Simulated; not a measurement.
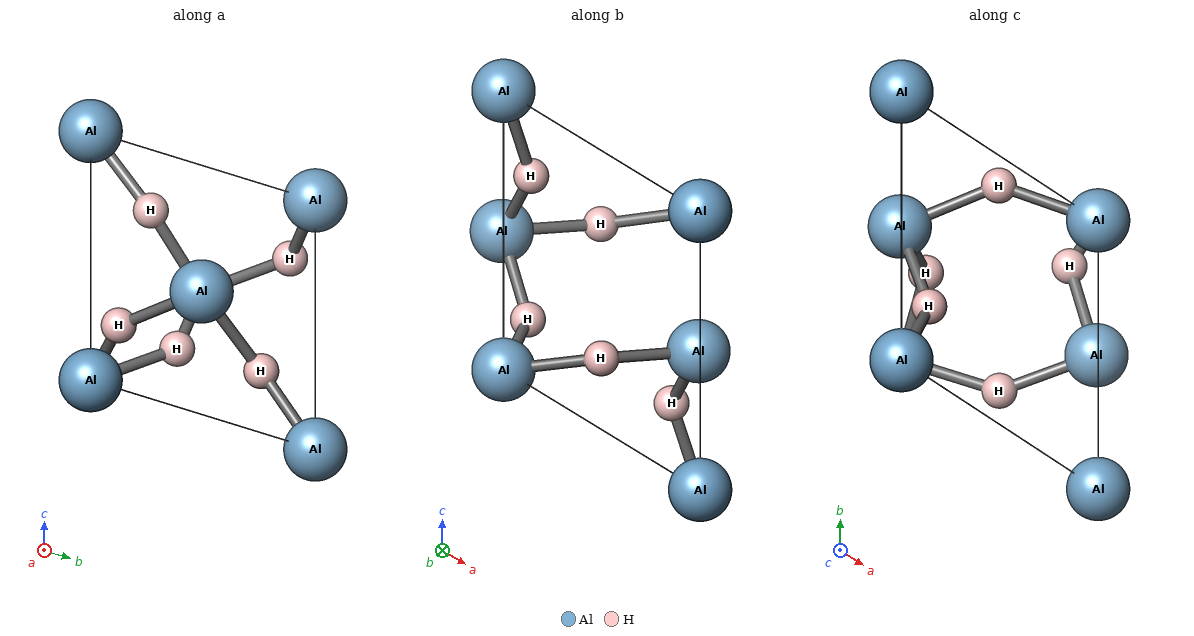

Ball-and-stick representation of a periodic structure, projected along the a axis, along the b axis and along the c axis. One cell (the run's own, in a reduced setting) is framed, with atoms on its boundary repeated.

Cell dimensions are a = 4.373 Å, b = 4.462 Å, c = 4.634 Å, α = 90.75°, β = 116.75°, γ = 118.90°.

Treated as bonds: Al–H up to 2.08 Å (cut-off distances).

The composition is Al2H5.

**To which atoms is each H bonded?**

Two Al in a bent arrangement at about 1.7 to 1.8 Å.

**Does the bonding give isolated units, chains, sheets or a framework?**

The bonds build a three-dimensional framework.

The model is a known structure type with an atom taken out, added or moved, with the atoms shaken; its atoms and cell weren't optimised. An electronic-structure calculation with the program was run on it.

At this level of theory the cell isn't at rest (compressed, at 6 GPa and force components up to 1.6 eV/Å), so its distances can differ from those at equilibrium, the more so the softer the solid.

The run behind this (7 atoms in its input) needed 2.8 s of wall time on one thread (processor not recorded). The program was a development build.
